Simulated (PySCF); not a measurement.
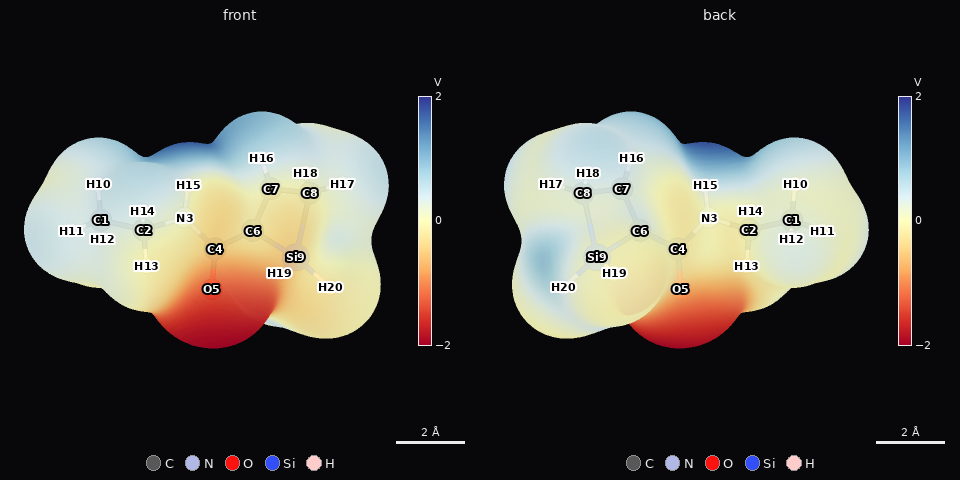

*C6H11NOSi (SMILES CCNC(=O)C1=CC[SiH2]1). The electrostatic potential painted on the density surface at 0.001 e/bohr³, seen from the front and from behind; the colour scale runs from red (negative) to blue (positive).*

Geometry: GFN2-xTB.

Method: PBE0/pcSseg-1, SCF density, gas phase, non-relativistic (PySCF).

```xyz
20

C    -3.3352    0.4969    0.0034
C    -2.4419   -0.6215   -0.5242
N    -1.0897   -0.5033   -0.0329
C    -0.0348   -0.2167   -0.8388
O    -0.1385   -0.1103   -2.0489
C     1.2494   -0.0437   -0.1494
C     1.6947   -0.4754    1.0408
C     3.1157    0.0036    1.1267
Si    2.8985    0.7444   -0.6520
H    -3.4024    0.4564    1.0893
H    -4.3358    0.3993   -0.4085
H    -2.9326    1.4647   -0.2855
H    -2.3746   -0.5738   -1.6135
H    -2.8498   -1.5969   -0.2354
H    -0.9512   -0.5230    0.9642
H     1.1953   -1.0675    1.7962
H     3.8310   -0.8091    1.2485
H     3.2777    0.6985    1.9504
H     2.9365    2.2020   -0.7433
H     3.6825    0.0861   -1.6901
```

> Describe the electrostatic potential map.

The most negative region (about −1.9 V) lies over O5, the most positive (about +1.7 V) over H15. O5 is a likely acceptor of a hydrogen bond.

> What dipole moment does the calculation give?

Its dipole moment is 3.77 D.

The PBE0/pcSseg-1 NMR shielding run behind this (20 atoms in its input) took 43 s of wall time on one thread of Arm Neoverse V2, with a peak memory of 0.96 GiB. The host was shared with other jobs, which can slow a run.
